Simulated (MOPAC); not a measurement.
# Property calculation, with input and output: C₂H₈PSi₂ (part 1 of 2)

System: C₂H₈PSi₂, multiplicity 2.
Method: PM6-DH+, unrestricted, dispersion DH+, COSMO solvent water (MOPAC 23.2.5).

The geometry comes from this level: GFN2-xTB.

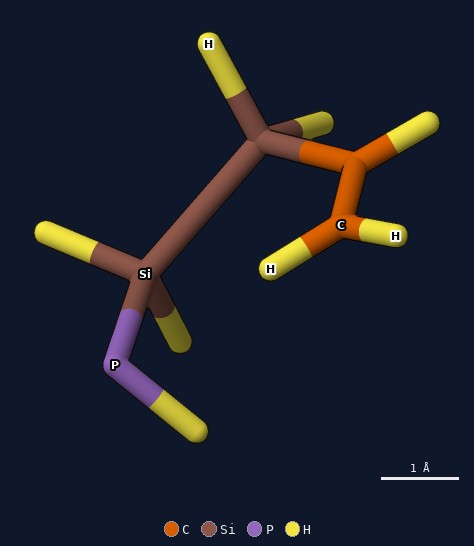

Figure 1. The structure (stick view, seen at a tilt). Bond lengths as drawn: C–C 1.32 Å, C–H 1.08 Å, C–Si 1.89 Å, H–P 1.39 Å, H–Si 1.47 Å, P–Si 2.21 Å and Si–Si 2.34 Å.

**The input (calc.mop)**
```
ITRY=400 UHF SCFCRT=1D-12 DENSITY EPS=78.4 1SCF PL ++
PRTINT PI DOUBLET CAMP-KING PM6-DH+ AUX(PRECISION=6) T=10M THREADS=1
C2H8PSi2 properties

C     0.000000  0    0.000000  0    0.000000  0   0   0   0
C     1.322216  1    0.000000  0    0.000000  0   1   0   0
Si    1.887313  1  125.377780  1    0.000000  0   2   1   0
Si    2.336858  1  113.460310  1  -24.862110  1   3   2   1
P     2.208229  1  114.380460  1   27.188670  1   4   3   2
H     1.084080  1  121.716200  1    1.307750  1   1   2   3
H     1.079797  1  115.265210  1  179.962570  1   1   6   2
H     1.083693  1  118.115450  1    0.048910  1   2   1   7
H     1.470203  1  106.765540  1   33.852500  1   3   2   8
H     1.469852  1  106.471740  1  114.513030  1   3   9   2
H     1.469907  1  110.218990  1  113.027040  1   4   5   6
H     1.467359  1  106.411480  1 -114.283410  1   4  11   5
H     1.387631  1   94.721510  1  152.407990  1   5   4  12
```

Hardware: 1 thread of Arm Neoverse N1, 16 GiB of memory available, shared host.

Launched with:
```bash
mopac calc.mop
```

**Output**
```
MOPAC v23.2.5
PM6-DH+ CALCULATION RESULTS

 *  PM6-DH+    - CORRECT DISPERSION AND HYDROGEN BOND TERMS USING PM6-DH+
 *  DOUBLET    - SPIN STATE DEFINED AS A DOUBLET
 *  UHF        - UNRESTRICTED HARTREE-FOCK CALCULATION
 *  EPS=78.4   - USE COSMO IMPLICIT SOLVATION MODEL
 *  CAMP,KING- THE CAMP-KING CONVERGER TO BE USED
 *  1SCF       - DO 1 SCF AND THEN STOP
 *  THREADS=1  - MULTI-THREADING NOT USED
 *  SCFCRT     - DEFAULT SCF CRITERION REPLACED BY   0.100E-11
 *  ITRY=      - DO A MAXIMUM OF   400 ITERATIONS FOR SCF
 *  PRTINT     - INTERATOMIC DISTANCES TO BE PRINTED
 *  AUX        - OUTPUT AUXILIARY INFORMATION
 *  DENSITY    - FINAL DENSITY MATRIX TO BE PRINTED
 *  PI         - BONDS MATRIX, SPLIT INTO SIGMA-PI-DELL COMPONENTS, TO BE PRINTED
 *  PL         - MONITOR CONVERGENCE IN DENSITY MATRIX
ITRY=400 UHF SCFCRT=1D-12 DENSITY EPS=78.4 1SCF PL PRTINT PI DOUBLET CAMP-KING PM6-DH+ AUX(PRECISION=6) T=10M THREADS=1
 C2H8PSi2 properties

  ATOM    CHEMICAL      BOND LENGTH      BOND ANGLE     TWIST ANGLE
 NUMBER    SYMBOL       (ANGSTROMS)      (DEGREES)       (DEGREES)
   (I)                     NA:I           NB:NA:I       NC:NB:NA:I       NA    NB    NC
     1       C          0.00000000       0.0000000       0.0000000        0     0     0
     2       C          1.32221600  *    0.0000000       0.0000000        1     0     0
     3      Si          1.88731300  *  125.3777800  *    0.0000000        2     1     0
     4      Si          2.33685800  *  113.4603100  *  -24.8621100  *     3     2     1
     5       P          2.20822900  *  114.3804600  *   27.1886700  *     4     3     2
     6       H          1.08408000  *  121.7162000  *    1.3077500  *     1     2     3
     7       H          1.07979700  *  115.2652100  *  179.9625700  *     1     6     2
     8       H          1.08369300  *  118.1154500  *    0.0489100  *     2     1     7
     9       H          1.47020300  *  106.7655400  *   33.8525000  *     3     2     8
    10       H          1.46985200  *  106.4717400  *  114.5130300  *     3     9     2
    11       H          1.46990700  *  110.2189900  *  113.0270400  *     4     5     6
    12       H          1.46735900  *  106.4114800  * -114.2834100  *     4    11     5
    13       H          1.38763100  *   94.7215100  *  152.4079900  *     5     4    12

          CARTESIAN COORDINATES

    NO.       ATOM           X           Y           Z

     1         C          0.0000      0.0000      0.0000
     2         C          1.3222      0.0000      0.0000
     3        Si          2.4149      1.5388      0.0000
     4        Si          1.3677      3.4235     -0.9013
     5         P         -0.8330      3.4183     -0.7185
     6         H         -0.5699      0.9219     -0.0210
     7         H         -0.5884     -0.9052      0.0213
     8         H          1.8329     -0.9556      0.0217
     9         H          3.6277      1.1978     -0.7579
    10         H          2.8423      1.7746      1.3864
    11         H          1.7602      3.5930     -2.3076
    12         H          1.8248      4.6260     -0.1954
    13         H         -1.0436      2.7113     -1.8937

 "Third-Generation Hydrogen-Bonding Corrections for Semiempirical QM Methods and Force Fields"

           Empirical Formula: C2 H8 Si2 P  =    13 atoms

      MOLECULAR POINT GROUP   :   C1

 DOUBLET STATE CALCULATION

          UHF CALCULATION, NO. OF ALPHA ELECTRONS =   15
                           NO. OF BETA  ELECTRONS =   14

            INTERATOMIC DISTANCES

                  C  1       C  2      Si  3      Si  4       P  5       H  6
 ------------------------------------------------------------------------------
     C    1   0.000000
     C    2   1.322216   0.000000
    Si    3   2.863520   1.887313   0.000000
    Si    4   3.795124   3.540413   2.336858   0.000000
     P    5   3.590967   4.104394   3.820664   2.208229   0.000000
     H    6   1.084080   2.104895   3.047970   3.284304   2.605291   0.000000
     H    7   1.079797   2.114281   3.872115   4.838833   4.393132   1.827683
     H    8   2.067155   1.083693   2.561485   4.499366   5.175498   3.049662
     H    9   3.894758   2.706330   1.470203   3.175209   4.982963   4.270694
     H   10   3.626347   2.717031   1.469852   3.182284   4.543159   3.788343
     H   11   4.618755   4.292600   3.158052   1.469907   3.046395   4.218088
     H   12   4.976699   4.657281   3.149099   1.467359   2.965741   4.414149
     H   13   3.467872   4.066208   4.113615   2.703006   1.387631   2.633038

                  H  7       H  8       H  9       H 10       H 11       H 12
 ------------------------------------------------------------------------------
     H    7   0.000000
     H    8   2.421824   0.000000
     H    9   4.775432   2.909611   0.000000
     H   10   4.562318   3.214886   2.355296   0.000000
     H   11   5.583272   5.110788   3.409723   4.257156   0.000000
     H   12   6.038510   5.585757   3.913967   3.415816   2.352138   0.000000
     H   13   4.117392   5.038700   5.039987   5.170776   2.968147   3.844175

                  H 13
 ------------------
     H   13   0.000000

          *********************************************
          *                                           *
          *                 WARNING                   *
          *                                           *
          *********************************************

          Dispersion parameters missing for Silicon

          *********************************************
          *                                           *
          *              END OF WARNING               *
          *                                           *
          *********************************************

  SCF CRITERION =    0.1000E-11
 ITERATION   1 PLS= 0.100E+01 0.000E+00 ENERGY     4410.023367 DELTAE 4310.0233671
 ITERATION   2 PLS= 0.230E+00 0.273E+00 ENERGY      436.206745 DELTAE-3973.8166218
 ITERATION   3 PLS= 0.133E+00 0.160E+00 ENERGY       90.274142 DELTAE -345.9326037
 ITERATION   4 PLS= 0.687E-01 0.919E-01 ENERGY        1.272402 DELTAE  -89.0017397
 ITERATION   5 PLS= 0.257E-01 0.493E-01 ENERGY      -31.036642 DELTAE  -32.3090437
 ITERATION   6 PLS= 0.939E-02 0.383E-01 ENERGY      -38.699748 DELTAE   -7.6631057
 ITERATION   7 PLS= 0.680E-02 0.309E-01 ENERGY      -43.659140 DELTAE   -4.9593924
 ITERATION   8 PLS= 0.542E-02 0.251E-01 ENERGY      -47.056699 DELTAE   -3.3975588
 ITERATION   9 PLS= 0.475E-02 0.207E-01 ENERGY      -49.483459 DELTAE   -2.4267602
 ITERATION  10 PLS= 0.420E-02 0.172E-01 ENERGY      -51.270362 DELTAE   -1.7869031
[... 303 lines of further cycles ...]
 ITERATION  81 PLS= 0.492E-07 0.491E-07 ENERGY      -61.900709 DELTAE   -0.0000000
 ITERATION  82 PLS= 0.425E-07 0.424E-07 ENERGY      -61.900709 DELTAE   -0.0000000
 ITERATION  83 PLS= 0.367E-07 0.366E-07 ENERGY      -61.900709 DELTAE   -0.0000000
 ITERATION  84 PLS= 0.317E-07 0.316E-07 ENERGY      -61.900709 DELTAE    0.0000000
 ITERATION  85 PLS= 0.274E-07 0.273E-07 ENERGY      -61.900709 DELTAE    0.0000000
 ITERATION  86 PLS= 0.236E-07 0.236E-07 ENERGY      -61.900709 DELTAE   -0.0000000
 ITERATION  87 PLS= 0.204E-07 0.204E-07 ENERGY      -61.900709 DELTAE   -0.0000000
 ITERATION  88 PLS= 0.176E-07 0.176E-07 ENERGY      -61.900709 DELTAE   -0.0000000
 ITERATION  89 PLS= 0.152E-07 0.152E-07 ENERGY      -61.900709 DELTAE   -0.0000000
 ITERATION  90 PLS= 0.860E-08 0.857E-08 ENERGY      -61.900709 DELTAE   -0.0000000

 -------------------------------------------------------------------------------
 ITRY=400 UHF SCFCRT=1D-12 DENSITY EPS=78.4 1SCF PL PRTINT PI DOUBLET CAMP-KING PM6-DH+ AUX(PRECISION=6) T=10M THREADS=1
 C2H8PSi2 properties

     1SCF WAS SPECIFIED, SO BFGS WAS NOT USED
     SCF FIELD WAS ACHIEVED

                              PM6-DH+ CALCULATION

          FINAL HEAT OF FORMATION =        -61.90071 KCAL/MOL =    -258.99256 KJ/MOL
          VAN DER WAALS AREA      =        162.07 SQUARE ANGSTROMS

          DIELECTRIC ENERGY       =         -0.22331 EV
          COSMO AREA              =        162.07 SQUARE ANGSTROMS
          COSMO VOLUME            =        167.16 CUBIC ANGSTROMS

          IONIZATION POTENTIAL    =          8.547619 EV
          ALPHA SOMO LUMO (EV)    =         -8.548 -0.504
          BETA  SOMO LUMO (EV)    =         -9.145 -2.006
          NO. OF ALPHA ELECTRONS  =         15
          NO. OF BETA  ELECTRONS  =         14
          MOLECULAR WEIGHT        =        119.2300         POINT GROUP:  C1

          MOLECULAR DIMENSIONS (Angstroms)

            Atom       Atom       Distance
            H    12    H     7     6.03851
            H    13    H    10     5.13845
            H     9    P     5     3.23592

          SCF CALCULATIONS        =          2

          WALL-CLOCK TIME         =      0.969 SECONDS
          COMPUTATION TIME        =      0.578 SECONDS

  ATOM    CHEMICAL      BOND LENGTH      BOND ANGLE     TWIST ANGLE
 NUMBER    SYMBOL       (ANGSTROMS)      (DEGREES)       (DEGREES)
   (I)                     NA:I           NB:NA:I       NC:NB:NA:I       NA    NB    NC
     1       C          0.00000000       0.0000000       0.0000000        0     0     0
     2       C          1.32221600  *    0.0000000       0.0000000        1     0     0
     3      Si          1.88731300  *  125.3777800  *    0.0000000        2     1     0
     4      Si          2.33685800  *  113.4603100  *  -24.8621100  *     3     2     1
     5       P          2.20822900  *  114.3804600  *   27.1886700  *     4     3     2
     6       H          1.08408000  *  121.7162000  *    1.3077500  *     1     2     3
     7       H          1.07979700  *  115.2652100  *  179.9625700  *     1     6     2
     8       H          1.08369300  *  118.1154500  *    0.0489100  *     2     1     7
     9       H          1.47020300  *  106.7655400  *   33.8525000  *     3     2     8
    10       H          1.46985200  *  106.4717400  *  114.5130300  *     3     9     2
    11       H          1.46990700  *  110.2189900  *  113.0270400  *     4     5     6
    12       H          1.46735900  *  106.4114800  * -114.2834100  *     4    11     5
    13       H          1.38763100  *   94.7215100  *  152.4079900  *     5     4    12

                             CARTESIAN COORDINATES

   1    C        0.000000000     0.000000000     0.000000000
   2    C        1.322216000     0.000000000     0.000000000
   3   Si        2.414904194     1.538825159     0.000000000
   4   Si        1.367665285     3.423470268    -0.901281749
   5    P       -0.832977073     3.418333387    -0.718464507
   6    H       -0.569914072     0.921946004    -0.021046651
   7    H       -0.588393214    -0.905152605     0.021301378
   8    H        1.832906036    -0.955571316     0.021671755
   9    H        3.627686800     1.197782608    -0.757855653
  10    H        2.842346085     1.774628501     1.386418088
  11    H        1.760202892     3.592969821    -2.307628334
  12    H        1.824787195     4.625958232    -0.195445586
  13    H       -1.043573366     2.711259958    -1.893716038

            INTERATOMIC DISTANCES

                  C  1       C  2      Si  3      Si  4       P  5       H  6
 ------------------------------------------------------------------------------
     C    1   0.000000
     C    2   1.322216   0.000000
    Si    3   2.863520   1.887313   0.000000
    Si    4   3.795124   3.540413   2.336858   0.000000
     P    5   3.590967   4.104394   3.820664   2.208229   0.000000
     H    6   1.084080   2.104895   3.047970   3.284304   2.605291   0.000000
     H    7   1.079797   2.114281   3.872115   4.838833   4.393132   1.827683
     H    8   2.067155   1.083693   2.561485   4.499366   5.175498   3.049662
     H    9   3.894758   2.706330   1.470203   3.175209   4.982963   4.270694
     H   10   3.626347   2.717031   1.469852   3.182284   4.543159   3.788343
     H   11   4.618755   4.292600   3.158052   1.469907   3.046395   4.218088
     H   12   4.976699   4.657281   3.149099   1.467359   2.965741   4.414149
     H   13   3.467872   4.066208   4.113615   2.703006   1.387631   2.633038

                  H  7       H  8       H  9       H 10       H 11       H 12
 ------------------------------------------------------------------------------
     H    7   0.000000
     H    8   2.421824   0.000000
     H    9   4.775432   2.909611   0.000000
     H   10   4.562318   3.214886   2.355296   0.000000
     H   11   5.583272   5.110788   3.409723   4.257156   0.000000
     H   12   6.038510   5.585757   3.913967   3.415816   2.352138   0.000000
     H   13   4.117392   5.038700   5.039987   5.170776   2.968147   3.844175

                  H 13
 ------------------
     H   13   0.000000

           Empirical Formula: C2 H8 Si2 P  =    13 atoms

      MOLECULAR POINT GROUP   :   C1

          ALPHA EIGENVALUES
 -27.30533 -22.03218 -20.83826 -18.81768 -17.37895 -15.69461 -13.75966 -13.62418
 -12.09878 -11.49533 -11.04125 -10.81531 -10.57767 -10.02713  -8.54762  -0.50372
  -0.22904  -0.08632   0.42321   0.62257   0.95231   1.17750   1.39544   1.73053
   1.99375   2.22287   2.42174   2.82523   3.34573   4.07714   4.36677   4.47620
   4.58570   4.66929   5.42366   5.90137   6.11416   6.57583 137.48726 137.61498
 137.81152 138.14911 138.39534

           BETA EIGENVALUES
 -27.29622 -21.78689 -20.80147 -18.64704 -17.30037 -15.67046 -13.70018 -13.38843
 -12.00775 -11.39672 -10.92902 -10.70514 -10.15002  -9.14459  -2.00626  -0.34839
  -0.12546  -0.04371   0.45540   0.67135   1.09450   1.19987   1.47498   1.78354
   2.03873   2.24404   2.45628   2.90948   3.38465   4.13397   4.39285   4.51575
   4.62307   4.84655   5.43640   5.91188   6.12768   6.57946 138.26621 138.28168
 138.51696 138.58502 138.62567

              NET ATOMIC CHARGES AND DIPOLE CONTRIBUTIONS

  ATOM NO.   TYPE          CHARGE      No. of ELECS.   s-Pop       p-Pop       d-Pop
    1          C          -0.191152        4.1912     1.11767     3.07348
    2          C          -0.471743        4.4717     1.13656     3.33518
    3         Si           0.226888        3.7731     1.23108     2.06022     0.48181
    4         Si           0.047307        3.9527     1.25322     2.25981     0.43966
    5          P          -0.172755        5.1728     1.70064     3.46182     0.01029
    6          H           0.129733        0.8703     0.87027
    7          H           0.148188        0.8518     0.85181
    8          H           0.180005        0.8200     0.82000
    9          H           0.018959        0.9810     0.98104
   10          H           0.008015        0.9920     0.99198
   11          H          -0.001393        1.0014     1.00139
   12          H          -0.007957        1.0080     1.00796
   13          H           0.085906        0.9141     0.91409
 DIPOLE           X         Y         Z       TOTAL
 POINT-CHG.     1.376    -0.182    -0.362     1.435
 HYBRID         0.047    -1.388    -1.158     1.808
 SUM            1.423    -1.570    -1.520     2.608

                     DENSITY MATRIX IS

               S  C  1   PX  C  1   PY  C  1   PZ  C  1    S  C  2   PX  C  2
 ------------------------------------------------------------------------------
  S  C    1   1.117672
 PX  C    1  -0.070552   1.026531
 PY  C    1  -0.007683   0.005727   1.121590
 PZ  C    1  -0.000472   0.000457  -0.006281   0.925359
  S  C    2   0.302765   0.502200   0.002773  -0.002329   1.136562
 PX  C    2  -0.520386  -0.616364   0.008672  -0.002081   0.102475   1.074622
 PY  C    2  -0.009245  -0.000956   0.121542   0.018332   0.057903   0.036934
 PZ  C    2  -0.000356  -0.000347   0.019508   0.974210  -0.001577  -0.000424
  S Si    3  -0.002109  -0.006275  -0.019562   0.000713   0.221918   0.193451
 PX Si    3  -0.043495  -0.017095  -0.011230  -0.003060  -0.282081  -0.133531
 PY Si    3  -0.023263   0.026097  -0.004217  -0.000537  -0.406267  -0.306049
 PZ Si    3   0.004323  -0.001507   0.011580   0.074661   0.001372  -0.001337
 X2 Si    3   0.048236   0.058933   0.028501   0.005974  -0.068482  -0.138712
 XZ Si    3  -0.010572  -0.006507  -0.010576  -0.118804   0.004830   0.012761
 Z2 Si    3   0.008979   0.005169  -0.001513  -0.040943  -0.106247  -0.085037
 YZ Si    3   0.008371   0.003584   0.004534  -0.123361   0.000208  -0.006366
 XY Si    3   0.002838   0.013756  -0.000619  -0.015325   0.169366   0.103227
  S Si    4  -0.008716   0.005679  -0.005840   0.017423  -0.015615  -0.010507
 PX Si    4  -0.005058   0.004188  -0.009337   0.015164  -0.016904  -0.010834
 PY Si    4   0.004953  -0.014397   0.002195  -0.012683   0.023277   0.030181
 PZ Si    4  -0.005482   0.007228  -0.004478   0.012869  -0.015128  -0.014295
 X2 Si    4  -0.005097   0.003319  -0.007748   0.005665  -0.013049  -0.008287
 XZ Si    4  -0.000027  -0.000785  -0.002096   0.000060  -0.005903  -0.002875
 Z2 Si    4   0.003833  -0.001628   0.005564   0.000788   0.005782   0.002663
 YZ Si    4   0.005136  -0.000195   0.003567  -0.012167   0.014391   0.007739
 XY Si    4   0.003461   0.000775   0.009631  -0.010839   0.019355   0.009621
  S  P    5  -0.013897   0.007828  -0.014529   0.000111  -0.001208   0.000634
 PX  P    5  -0.003956  -0.002610  -0.000331  -0.004981   0.002233   0.007959
 PY  P    5   0.009980   0.007389  -0.019940  -0.000744   0.015600   0.001712
 PZ  P    5  -0.003632  -0.003947   0.009576   0.001615  -0.006898  -0.000435
 X2  P    5  -0.017171   0.009652  -0.016746   0.002515  -0.002975   0.000582
 XZ  P    5   0.001151   0.000734   0.001379   0.001451   0.000706  -0.001094
 Z2  P    5  -0.009603   0.003820  -0.009320   0.002185  -0.002783   0.001024
 YZ  P    5  -0.009199   0.004891  -0.010419  -0.002604  -0.001687   0.000439
 XY  P    5  -0.005994  -0.002275  -0.006314   0.001331  -0.006100   0.002355
  S  H    6   0.547433  -0.415144   0.698612  -0.016777  -0.014401   0.014832
  S  H    7   0.556352  -0.427144  -0.687229   0.016240  -0.002912   0.018402
  S  H    8   0.010249   0.012900   0.002337  -0.001130   0.526270   0.372462
  S  H    9   0.031649   0.021599   0.019470   0.037405  -0.046184  -0.049541
  S  H   10   0.015334   0.014197   0.007157  -0.068439  -0.041637  -0.040578
  S  H   11   0.009622  -0.004753   0.012194   0.000322   0.018098   0.011688
  S  H   12   0.014480  -0.003269   0.014226  -0.013059   0.031716   0.018356

               S  C  1   PX  C  1   PY  C  1   PZ  C  1    S  C  2   PX  C  2
 ------------------------------------------------------------------------------
  S  H   13  -0.009722   0.007331  -0.013308  -0.000728  -0.001519  -0.002481

              PY  C  2   PZ  C  2    S Si  3   PX Si  3   PY Si  3   PZ Si  3
```
